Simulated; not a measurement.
# BeGaC4: from a guess to a relaxed structure, part 3 of 3

Aim: relax a trial structure of BeGaC4 and see where it ends.

DFT PBE, scalar-relativistic, plane waves, PAW.

## (6) Relaxation on the finer mesh

The end of the coarse run is made exact in the group found at a tolerance of 0.06 Å and reduced to its primitive cell.

Input file input.yaml:

```yaml
crystal:
  lattice:
    - [3.7684409308, 0.0, 0.0]
    - [0.0, 3.7684409308, 0.0]
    - [0.0, 0.0, 4.1871745012]
  atoms:
    - { symbol: Be, position: [0.5, 0.5, 0.5] }
    - { symbol: Ga, position: [0.0, 0.0, 0.0] }
    - { symbol: C, position: [0.5, 0.0, 0.3435444533] }
    - { symbol: C, position: [0.0, 0.5, 0.6564555467] }
    - { symbol: C, position: [0.5, 0.0, 0.6564555467] }
    - { symbol: C, position: [0.0, 0.5, 0.3435444533] }
basis:
  ecutwfc: 420
kpoints:
  mp_grid: { grid: [10, 10, 10] }
hamiltonian:
  xc: pbe
scf:
  occupations: { method: gaussian, width: 0.1 }
output:
  forces: true
  stress: true
  eigenvalues: true
relax:
  adjacent_minimum: "off"
  f_tol: 0.01
  max_steps: 80
  cell: { stress_tol: 0.05 }
```

On the command line:

```bash
$ dft run input.yaml --threads 1 --pin off --max-ram 2048MiB --backend cpu --events-out ev --progress --plain --runs-dir out
```

The log of the run:

```text
Warning: RAYON_NUM_THREADS=1 ignored (pool sized by the plan → 1); use --threads N
Engine: dft, aarch64-unknown-linux-gnu
Pseudopotentials: kind: paw
Pseudopotential: Be, paw, valence charge 2, recommended cutoff 420 eV (normal), Be.paw
Pseudopotential: Ga, paw, valence charge 13, recommended cutoff 420 eV (normal), Ga.paw
Pseudopotential: C, paw, valence charge 4, recommended cutoff 420 eV (normal), C.paw
Functional definition: PBE
  parameter kappa = 0.804
  parameter beta = 0.06672455060314922
  exchange = pbe_x(kappa = kappa, mu = beta*pi^2/3)
  correlation = pbe_c(beta = beta)
Crystal: 6 atoms, lattice volume = 59.463 Å³
Basis set: ecut = 420 eV, 1165 PW (Γ), exchange–correlation on 54×54×60 points (8 copies of the dense FFT grid, shifted against one another)
Bands: 22, of which v1, the nominal top of the filled ones, is band 16 counted from 1 (15 counted from 0)
Symmetry: 16 space group operations
Space group: P4/mmm (ITA 123), of the structure as read, at distance tolerance 3.9e-5 Å
k-points: 126 of 1000
Non-local potential: Be, projectors of the file, l = 0: 2, l = 1: 2, l = 2: 1
Non-local potential: Ga, projectors of the file, l = 0: 2, l = 1: 2, l = 2: 3, l = 3: 1
Non-local potential: C, projectors of the file, l = 0: 2, l = 1: 2, l = 2: 1
PAW form: soft (Blöchl's): semilocal exchange-correlation on the pseudo side does not see the compensation charge
PAW one-centre angular grid: Be, 110 points (default); XC on 64 Gauss nodes
PAW one-centre angular grid: Ga, 590 points (default); XC on 64 Gauss nodes
PAW one-centre angular grid: C, 110 points (default); XC on 64 Gauss nodes
Initial density: superposition of atomic densities (neutral atoms: chi_scale 0, normalization atom), corrected by the library's trained network
Initial wavefunctions: pseudopotential atomic-orbital guess
Functional: x = pbe(κ = 0.804, μ = 0.2195149727645171), c = pbe(β = 0.06672455060314922)
SCF iter   1: F=—  HF=-4870.746212 eV  |F-HF|=—  |Δ(HF+E_count)|=         —  Δρ=8.06e-3  dr2=4.45e-2  ethr=1.77e-3  ⟨swp⟩=5.7  Hψ=13783  notcnv=0  defer=5
preconditioner: auto → Kerker (q_TF=auto, 2.448 Å⁻¹)  [metal: Δε(μ)=0.010 eV  Ē_g=13.557 eV  σ=0.100 eV  W_gap=0.05  n_scr=18 (ndim 8)  ℏωp=26.8 eV  f_vac=0.010  D(μ)=2.69/eV (n_scr^D=26)]
SCF iter   2: F=—  HF=-4870.740094 eV  |F-HF|=—  |Δ(HF+E_count)|=   6.12e-3  Δρ=3.71e-3  dr2=7.90e-3  ethr=1.44e-4  ⟨swp⟩=1.1  Hψ=3827  notcnv=0  defer=24
SCF iter   3: F=—  HF=-4870.740401 eV  |F-HF|=—  |Δ(HF+E_count)|=   3.07e-4  Δρ=9.59e-4  dr2=4.14e-4  ethr=2.55e-5  ⟨swp⟩=2.3  Hψ=4558  notcnv=0  defer=24
SCF iter   4: F=—  HF=-4870.740488 eV  |F-HF|=—  |Δ(HF+E_count)|=   8.74e-5  Δρ=4.87e-4  dr2=1.24e-4  ethr=1.34e-6  ⟨swp⟩=2.3  Hψ=4132  notcnv=0  defer=24
SCF iter   5: F=—  HF=-4870.740504 eV  |F-HF|=—  |Δ(HF+E_count)|=   1.59e-5  Δρ=1.20e-4  dr2=1.19e-5  ethr=4.01e-7  ⟨swp⟩=2.3  Hψ=4541  notcnv=0  defer=24
SCF iter   6: F=—  HF=-4870.740597 eV  |F-HF|=—  |Δ(HF+E_count)|=   9.26e-5  Δρ=4.24e-5  dr2=2.00e-6  ethr=3.84e-8  ⟨swp⟩=2.2  Hψ=4530  notcnv=0  defer=25
SCF iter   7: F=—  HF=-4870.740597 eV  |F-HF|=—  |Δ(HF+E_count)|=   7.05e-7  Δρ=1.07e-5  dr2=1.32e-7  ethr=6.44e-9  ⟨swp⟩=2.0  Hψ=3586  notcnv=0  defer=25
SCF iter   8: F=-4870.740597 eV  HF=-4870.740597 eV  |F-HF|=7.53e-9  |Δ(HF+E_count)|=   9.32e-8  Δρ=3.46e-6  dr2=1.42e-8  ethr=3.23e-10  ⟨swp⟩=8.7  Hψ=11710  notcnv=0
SCF 1 converged in 8 iterations: F = -4870.740597 eV  dr2 = 1.42e-8
relax step   1: F+E_penalty+E_count = -4870.74059738 eV  Δ(F+E_penalty+E_count) = +0.000e0 eV  max|allowed force component| = 3.612e-1 eV/Å  Δτ_max = 0.0000 Å  P = +0.413 GPa  Ω = 59.463 Å³  (8 SCF iters, dr2 threshold 1.00e-7 eV, accepted)
Crystal: 6 atoms, lattice volume = 59.836 Å³
Initial density: handed on by an earlier stage of this run
Initial wavefunctions: those handed on with the density
iter 1 solved again at ethr=7.22e-6 eV; its pass at ethr=3.10e-3 eV (dr2=2.24e-3 eV) is discarded
SCF iter   1: F=—  HF=-4870.747509 eV  |F-HF|=—  |Δ(HF+E_count)|=         —  Δρ=1.95e-3  dr2=2.46e-3  ethr=7.22e-6  ⟨swp⟩=2.8  Hψ=14804  notcnv=0
preconditioner: auto → Kerker (q_TF=auto, 2.445 Å⁻¹)  [metal: Δε(μ)=0.019 eV  Ē_g=13.575 eV  σ=0.100 eV  W_gap=0.10  n_scr=18 (ndim 8)  ℏωp=26.7 eV  f_vac=0.007  D(μ)=2.61/eV (n_scr^D=26)]
SCF iter   2: F=—  HF=-4870.746929 eV  |F-HF|=—  |Δ(HF+E_count)|=   5.80e-4  Δρ=9.40e-4  dr2=6.31e-4  ethr=7.22e-6  ⟨swp⟩=1.0  Hψ=2841  notcnv=0
SCF iter   3: F=—  HF=-4870.746719 eV  |F-HF|=—  |Δ(HF+E_count)|=   2.10e-4  Δρ=1.64e-4  dr2=3.00e-5  ethr=2.04e-6  ⟨swp⟩=2.4  Hψ=4177  notcnv=0
SCF iter   4: F=—  HF=-4870.746800 eV  |F-HF|=—  |Δ(HF+E_count)|=   8.08e-5  Δρ=1.11e-4  dr2=7.56e-6  ethr=9.68e-8  ⟨swp⟩=2.7  Hψ=4827  notcnv=0
SCF iter   5: F=—  HF=-4870.746796 eV  |F-HF|=—  |Δ(HF+E_count)|=   4.42e-6  Δρ=3.71e-5  dr2=7.89e-7  ethr=2.44e-8  ⟨swp⟩=2.2  Hψ=4517  notcnv=0
SCF iter   6: F=-4870.746796 eV  HF=-4870.746796 eV  |F-HF|=4.28e-8  |Δ(HF+E_count)|=   3.22e-7  Δρ=9.62e-6  dr2=7.36e-8  ethr=1.94e-9  ⟨swp⟩=5.0  Hψ=11925  notcnv=0
SCF 2 converged in 6 iterations: F = -4870.746796 eV  dr2 = 7.36e-8
relax step   2: F+E_penalty+E_count = -4870.74679590 eV  Δ(F+E_penalty+E_count) = -6.199e-3 eV  max|allowed force component| = 2.524e-1 eV/Å  Δτ_max = 0.0012 Å  P = +0.366 GPa  Ω = 59.836 Å³  energy of the carried Pulay correction = -7.840e-4 eV  (6 SCF iters, dr2 threshold 6.00e-7 eV, accepted)
Crystal: 6 atoms, lattice volume = 61.019 Å³
Basis set: ecut = 420 eV, 1205 PW (Γ), exchange–correlation on 54×54×60 points (8 copies of the dense FFT grid, shifted against one another)
iter 1 solved again at ethr=3.86e-5 eV; its pass at ethr=3.10e-3 eV (dr2=1.20e-2 eV) is discarded
SCF iter   1: F=—  HF=-4870.755267 eV  |F-HF|=—  |Δ(HF+E_count)|=         —  Δρ=4.28e-3  dr2=1.21e-2  ethr=3.86e-5  ⟨swp⟩=1.4  Hψ=15043  notcnv=0
preconditioner: auto → Kerker (q_TF=auto, 2.437 Å⁻¹)  [metal: Δε(μ)=0.002 eV  Ē_g=13.516 eV  σ=0.100 eV  W_gap=0.01  n_scr=18 (ndim 8)  ℏωp=26.5 eV  f_vac=0.009  D(μ)=2.14/eV (n_scr^D=18)]
SCF iter   2: F=—  HF=-4870.752421 eV  |F-HF|=—  |Δ(HF+E_count)|=   2.85e-3  Δρ=2.26e-3  dr2=3.96e-3  ethr=3.86e-5  ⟨swp⟩=1.0  Hψ=2772  notcnv=0
SCF iter   3: F=—  HF=-4870.751093 eV  |F-HF|=—  |Δ(HF+E_count)|=   1.33e-3  Δρ=3.73e-4  dr2=1.66e-4  ethr=1.28e-5  ⟨swp⟩=2.4  Hψ=4225  notcnv=0
SCF iter   4: F=—  HF=-4870.751160 eV  |F-HF|=—  |Δ(HF+E_count)|=   6.72e-5  Δρ=2.53e-4  dr2=3.51e-5  ethr=5.34e-7  ⟨swp⟩=2.6  Hψ=4841  notcnv=0
SCF iter   5: F=—  HF=-4870.751134 eV  |F-HF|=—  |Δ(HF+E_count)|=   2.61e-5  Δρ=7.47e-5  dr2=3.89e-6  ethr=1.13e-7  ⟨swp⟩=2.1  Hψ=4527  notcnv=0
SCF iter   6: F=-4870.751136 eV  HF=-4870.751136 eV  |F-HF|=3.50e-7  |Δ(HF+E_count)|=   2.01e-6  Δρ=2.51e-5  dr2=4.55e-7  ethr=1.94e-9  ⟨swp⟩=6.5  Hψ=13054  notcnv=0
SCF 3 converged in 6 iterations: F = -4870.751136 eV  dr2 = 4.55e-7
relax step   3: F+E_penalty+E_count = -4870.75113645 eV  Δ(F+E_penalty+E_count) = -4.341e-3 eV  max|allowed force component| = 2.090e-2 eV/Å  Δτ_max = 0.0037 Å  P = -0.115 GPa  Ω = 61.019 Å³  energy of the carried Pulay correction = -3.238e-3 eV  (6 SCF iters, dr2 threshold 6.00e-7 eV, accepted)
[... 10 lines left out ...]
relax step   4: F+E_penalty+E_count = -4870.75164713 eV  Δ(F+E_penalty+E_count) = -5.107e-4 eV  max|allowed force component| = 1.786e-2 eV/Å  Δτ_max = 0.0003 Å  P = +0.065 GPa  Ω = 60.838 Å³  energy of the carried Pulay correction = -2.865e-3 eV  (5 SCF iters, dr2 threshold 1.63e-7 eV, accepted)
[... 9 lines left out ...]
relax step   5: F+E_penalty+E_count = -4870.75165630 eV  Δ(F+E_penalty+E_count) = -9.173e-6 eV  max|allowed force component| = 1.505e-2 eV/Å  Δτ_max = 0.0007 Å  P = -0.021 GPa  Ω = 60.845 Å³  energy of the carried Pulay correction = -2.880e-3 eV  (5 SCF iters, dr2 threshold 1.99e-8 eV, accepted)
[... 9 lines left out ...]
relax step   6: F+E_penalty+E_count = -4870.75162820 eV  Δ(F+E_penalty+E_count) = +2.810e-5 eV  max|allowed force component| = 1.425e-3 eV/Å  Δτ_max = 0.0003 Å  P = +0.003 GPa  Ω = 60.861 Å³  energy of the carried Pulay correction = -2.914e-3 eV  (5 SCF iters, dr2 threshold 1.42e-8 eV, accepted)
[... 9 lines left out ...]
relax step   7: F+E_penalty+E_count = -4870.75523632 eV  Δ(F+E_penalty+E_count) = -3.608e-3 eV  max|allowed force component| = 5.438e-4 eV/Å  Δτ_max = 0.0000 Å  P = +0.079 GPa  Ω = 60.861 Å³  stress off target by 1.10e-1 GPa  SCF on the basis re-selected at this cell (its energy is not comparable with the rows above)  (6 SCF iters)
[... 9 lines left out ...]
relax step   8: F+E_penalty+E_count = -4870.75511718 eV  Δ(F+E_penalty+E_count) = +1.191e-4 eV  max|allowed force component| = 4.273e-4 eV/Å  Δτ_max = 0.0001 Å  P = +0.008 GPa  Ω = 60.928 Å³  energy of the carried Pulay correction = -1.448e-4 eV  (4 SCF iters, dr2 threshold 3.03e-8 eV, accepted)
iter 1 solved again at ethr=5.89e-7 eV; its pass at ethr=3.10e-3 eV (dr2=1.83e-4 eV) is discarded
SCF iter   1: F=—  HF=-4870.755127 eV  |F-HF|=—  |Δ(HF+E_count)|=         —  Δρ=7.89e-5  dr2=8.84e-8  ethr=5.89e-7  ⟨swp⟩=3.0  Hψ=20205  notcnv=0
eigensolver tolerance schedule: the retry pair's looser diagonalisation over-reported the residual by 2066.50 of it (diagonalisation noise at 0.65 of the residual, at the tolerance the schedule requests for it); recorded, not acted on — ethr = c·dr2/N_el stays at c = 1.0e-1
preconditioner: auto → Kerker (q_TF=auto, 2.438 Å⁻¹)  [metal: Δε(μ)=0.014 eV  Ē_g=13.509 eV  σ=0.100 eV  W_gap=0.08  n_scr=18 (ndim 8)  ℏωp=26.5 eV  f_vac=0.007  D(μ)=2.32/eV (n_scr^D=18)]
SCF iter   2: F=—  HF=-4870.755230 eV  |F-HF|=—  |Δ(HF+E_count)|=   1.03e-4  Δρ=4.01e-5  dr2=2.93e-8  ethr=2.85e-10  ⟨swp⟩=2.7  Hψ=5168  notcnv=0
SCF iter   3: F=—  HF=-4870.755241 eV  |F-HF|=—  |Δ(HF+E_count)|=   1.11e-5  Δρ=3.23e-6  dr2=2.31e-9  ethr=9.44e-11  ⟨swp⟩=3.0  Hψ=5105  notcnv=0
SCF iter   4: F=—  HF=-4870.755241 eV  |F-HF|=—  |Δ(HF+E_count)|=   4.45e-8  Δρ=1.15e-6  dr2=7.57e-10  ethr=7.45e-12  ⟨swp⟩=2.4  Hψ=4399  notcnv=0
SCF iter   5: F=—  HF=-4870.755241 eV  |F-HF|=—  |Δ(HF+E_count)|=   2.18e-9  Δρ=5.54e-7  dr2=2.28e-10  ethr=2.44e-12  ⟨swp⟩=2.1  Hψ=4550  notcnv=0
SCF iter   6: F=-4870.755241 eV  HF=-4870.755241 eV  |F-HF|=2.73e-11  |Δ(HF+E_count)|=  3.53e-10  Δρ=2.12e-7  dr2=3.63e-11  ethr=1.00e-12  ⟨swp⟩=3.0  Hψ=11059  notcnv=0
SCF 9 converged in 6 iterations: F = -4870.755241 eV  dr2 = 3.63e-11
relax step   9: F+E_penalty+E_count = -4870.75524104 eV  Δ(F+E_penalty+E_count) = -1.239e-4 eV  max|allowed force component| = 4.804e-4 eV/Å  Δτ_max = 0.0000 Å  P = +0.009 GPa  Ω = 60.928 Å³  stress off target by 1.01e-2 GPa  SCF on the basis re-selected at this cell (its energy is not comparable with the rows above)  (6 SCF iters)
basis re-selected at this cell: Δ(F+E_penalty+E_count) = -1.239e-4 eV, ΔP = +0.002 GPa vs the last step (what re-selecting the basis moved, of the pressure what is left beyond the Pulay correction that the steps carried, after the strain that the cell walked since its last selection, with what the two solves' SCF thresholds leave and, on support functions, any second-order correction that the steps lacked; it is no measure of the basis error at this ecutwfc). This SCF's stress stands 1.01e-2 GPa from its target on what of the cell is left free (relax.cell.stress_tol is 5.00e-2 GPa) and its largest allowed force component is 4.80e-4 eV/Å (relax.f_tol is 1.00e-2 eV/Å): within both
SCF converged after 6 iterations
Free energy (F): -4870.755241 eV
Harris-Foulkes:  -4870.755241 eV  (|F-HF|=2.73e-11)
Internal energy: -4870.743661 eV  (E = F + TS)
E sigma→0 (E₀):  -4870.749451 eV
Entropy (-TS):   -0.011580 eV (-1.930 meV/atom)
Fermi energy:    7.314005 eV
--- Per-component energies (eV) ---
  E_band       = -42.651489
  E_kinetic    = 482.407509
  E_local      = -2429.433974  (includes V_loc(G=0)·N_el)
  E_nonlocal   = 544.558467
  E_hartree    = 1057.503431
  E_xc         = -275.102413
  E_vxc        = -309.131639  (∫ρ·V_xc dr)
  E_paw        = -2448.660886  (= ΣΔE_a)
  E_vpaw       = -446.058785  (= ΣTr[D̂ρ^β])
  E_aug_tail   = -0.000015  (compensation charges beyond the density's cutoff)
  E_ewald      = -1802.015779
  E_smearing   = -0.011580  (= −TS)
  E_closure    = -0.000000  (closes the sum)
  Σ components = -4870.755241   (vs F -4870.755241, Δ=0.00e0)
--- Forces (eV/Å), atoms counted from 1 ---
  atom   1  Be    -0.00000000     0.00000000     0.00000000
  atom   2  Ga    -0.00000000    -0.00000000     0.00000000
  atom   3  C     -0.00000000     0.00000000    -0.00048043
  atom   4  C      0.00000000    -0.00000000     0.00048043
  atom   5  C      0.00000000    -0.00000000     0.00048043
  atom   6  C     -0.00000000     0.00000000    -0.00048043
  max |Σ_I F_I| component: 1.73e-18 eV/Å
--- Stress (GPa, compression-positive) ---
        0.010066      -0.000000      -0.000000
       -0.000000       0.010066      -0.000000
       -0.000000      -0.000000       0.007466
  P = ⅓ Tr σ = 0.0092 GPa (0.092 kbar)
--- Band table (eV; the first three rows and the last of 126) ---
  k-point 0: bands = ["-8.7575", "-7.1781", "-7.0729", "-7.0729", "-7.0414", "-7.0189", "-5.4953", "0.1606", "0.3693", "1.1849", "1.1849", "4.8781", "5.5155", "6.0727", "6.0727", "9.0336", "9.8611", "9.8611", "13.7036", "13.8933", "13.8933", "14.0317"]
  k-point 1: bands = ["-8.7309", "-7.1728", "-7.0748", "-7.0748", "-7.0412", "-7.0188", "-5.4979", "-0.7268", "1.2241", "1.2241", "1.3424", "4.5045", "5.9436", "6.0987", "6.0987", "9.0598", "9.5196", "9.5196", "13.3122", "13.6165", "13.6165", "14.5873"]
  k-point 2: bands = ["-8.6584", "-7.1587", "-7.0797", "-7.0797", "-7.0408", "-7.0187", "-5.5047", "-1.5749", "1.3311", "1.3311", "2.4376", "4.0178", "6.1745", "6.1745", "6.5781", "8.7931", "8.7931", "9.1203", "12.5301", "13.3480", "13.3480", "14.7490"]
  k-point 125: bands = ["-7.5359", "-7.5359", "-7.0461", "-7.0247", "-7.0233", "-6.5246", "-6.5246", "-0.0580", "0.5158", "0.5158", "0.8714", "2.1578", "5.2053", "6.5676", "6.5676", "7.0122", "7.8323", "14.1637", "14.1790", "15.7310", "16.1411", "16.1411"]
--- Relaxed structure (7 steps of the walk, 7 accepted, 2 SCFs on fresh bases) ---
  F+E_penalty+E_count = -4870.75524104 eV   max|allowed force component| = 4.804e-4 eV/Å   (the final SCF, on the basis selected at the relaxed cell)
  cell:  # Å, volume = 60.9281 Å³
    - [3.8214833285339904, -1.3295155197561352e-32, 4.927575114297733e-33]
    - [-1.366704765063999e-32, 3.8214833285339904, 2.614868810709182e-33]
    - [5.4751071395427846e-33, 2.9054222181639235e-33, 4.172091209390551]
  atoms:
    - { symbol: Be, position: [0.5, 0.5, 0.49999999999999994] }
    - { symbol: Ga, position: [9.040442438852549e-35, -9.149150432669492e-35, -1.7262271923859946e-20] }
    - { symbol: C, position: [0.5, 8.743223947430582e-35, 0.34468071224769425] }
    - { symbol: C, position: [2.7181423511462025e-34, 0.5, 0.6553192877523056] }
    - { symbol: C, position: [0.5, 1.0020894196051382e-34, 0.6553192877523056] }
    - { symbol: C, position: [-2.2008876191273827e-34, 0.5, 0.34468071224769425] }
```

Run time: 75 s. Hardware: 1 thread of Arm Neoverse V2, shared host; peak memory 0.43 GiB.

Step by step:

```
step  energy from step 1 (eV/cell)  largest force component (eV/Å)  pressure (GPa)  volume (Å³)
   1                        0.0000                          0.3612            0.41        59.46
   2                       -0.0062                          0.2524            0.37        59.84
   3                       -0.0105                          0.0209           -0.12        61.02
   4                       -0.0111                          0.0179            0.07        60.84
   5                       -0.0111                          0.0151           -0.02        60.84
   6                       -0.0110                          0.0014            0.00        60.86
   7                       -0.0146                          0.0005            0.08        60.86
   8                       -0.0145                          0.0004            0.01        60.93
   9                       -0.0146                          0.0005            0.01        60.93
```

Step 1 is the start. Steps 7, 9 each repeat the geometry before them on a plane-wave basis chosen anew, so the energy can jump there without any move.

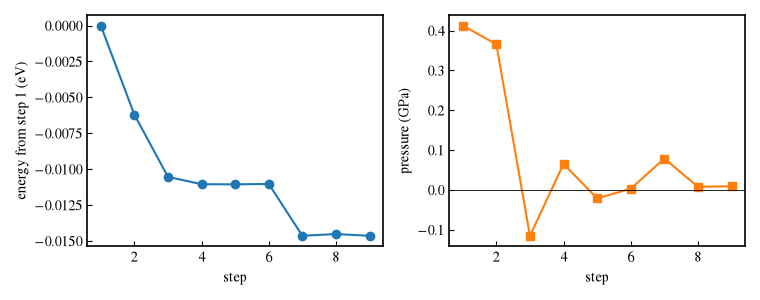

Energy and pressure along the relaxation.

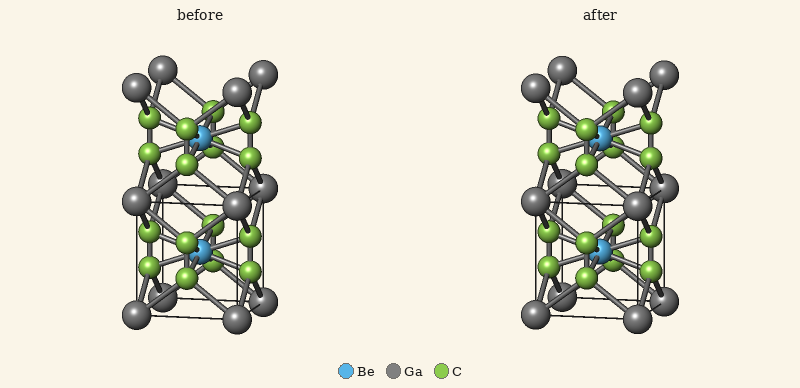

Before and after, at one scale. The change is too small to see at this scale.

|  | before | after | change |
| --- | --- | --- | --- |
| a (Å) | 3.768 | 3.821 | +1.4 % |
| b (Å) | 3.768 | 3.821 | +1.4 % |
| c (Å) | 4.187 | 4.172 | -0.4 % |
| volume (Å³/atom) | 9.91 | 10.15 | +2.5 % |
| shortest distance (Å) | 1.310 | 1.296 | -1.1 % |
| space group (0.01 Å) | P4/mmm | P4/mmm | same |

Forces and stress were held to the start's 16 operations: a distortion of lower symmetry was not tested.

## (7) Variant: dispersion d3bj

Input file input.yaml:

```yaml
crystal:
  lattice:
    - [3.8214833285, 0.0, 0.0]
    - [0.0, 3.8214833285, 0.0]
    - [0.0, 0.0, 4.1720912094]
  atoms:
    - { symbol: Be, position: [0.5, 0.5, 0.5] }
    - { symbol: Ga, position: [0.0, 0.0, 0.0] }
    - { symbol: C, position: [0.5, 0.0, 0.3446807122] }
    - { symbol: C, position: [0.0, 0.5, 0.6553192878] }
    - { symbol: C, position: [0.5, 0.0, 0.6553192878] }
    - { symbol: C, position: [0.0, 0.5, 0.3446807122] }
basis:
  ecutwfc: 420
kpoints:
  mp_grid: { grid: [10, 10, 10] }
hamiltonian:
  xc: pbe
  dispersion: d3bj
scf:
  occupations: { method: gaussian, width: 0.1 }
output:
  forces: true
  eigenvalues: true
  stress: true
```

On the command line:

```bash
$ dft run input.yaml --threads 1 --pin off --max-ram 2048MiB --backend cpu --events-out ev --progress --plain --runs-dir out
```

The log of the run, shortened:

```text
Warning: RAYON_NUM_THREADS=1 ignored (pool sized by the plan → 1); use --threads N
[...]
[... 5 set-up lines as earlier in the session ...]
[...]
Crystal: 6 atoms, lattice volume = 60.928 Å³
[...]
  atom   3  C      0.00000000     0.00000000    -0.00312291
  atom   4  C      0.00000000     0.00000000     0.00312291
  atom   5  C      0.00000000     0.00000000     0.00312291
  atom   6  C      0.00000000     0.00000000    -0.00312291
[...]
--- Stress (GPa, compression-positive) ---
       -2.865099       0.000000       0.000000
        0.000000      -2.865099       0.000000
        0.000000       0.000000      -2.798424
  P = ⅓ Tr σ = -2.8429 GPa (-28.429 kbar)
--- Band table (eV; the first three rows and the last of 126) ---
[... band rows left out ...]
[...]
```

Run time: 8 s. Hardware: 1 thread of Arm Neoverse V2, shared host; peak memory 0.41 GiB.

```
    run     ending                                     energy change  pressure (GPa)  gap (eV)  force (eV/Å)  cycles  time
 step 6  converged                                                 0             0.0      0.00          0.00       -  75 s
variant  converged  -183.1 meV/atom (offset of the dispersion model)            -2.8      0.00          0.00       7   8 s
```

Changing the dispersion term moves the energy by -183.1 meV/atom, and the pressure goes from 0.0 to -2.8 GPa. The dispersion term adds attraction between atoms and pulls the pressure down.

## (8) Results

What follows sums up all 3 parts. Changes of volume or cell count from the first structure of part 1.

| quantity | value |
| --- | --- |
| symmetry at the end (tolerance 0.05 Å) | space group P4/mmm (No. 123) |
| conventional cell | a = 3.821 Å, b = 3.821 Å, c = 4.172 Å, α = 90.00°, β = 90.00°, γ = 90.00° |
| volume | 10.15 Å³/atom |
| energy over the elements | +1.47 eV/atom |
| gap on the mesh | none (metal) |

**Reading.** The space group P4/mmm (No. 123) is kept, and the volume per atom shrinks by 3.5 % from the first guess. The formation energy is positive, so the separate elements lie lower. No finished test with a distortion of lower symmetry is shown, so the end may be a saddle point. Other magnetic orders were not searched.
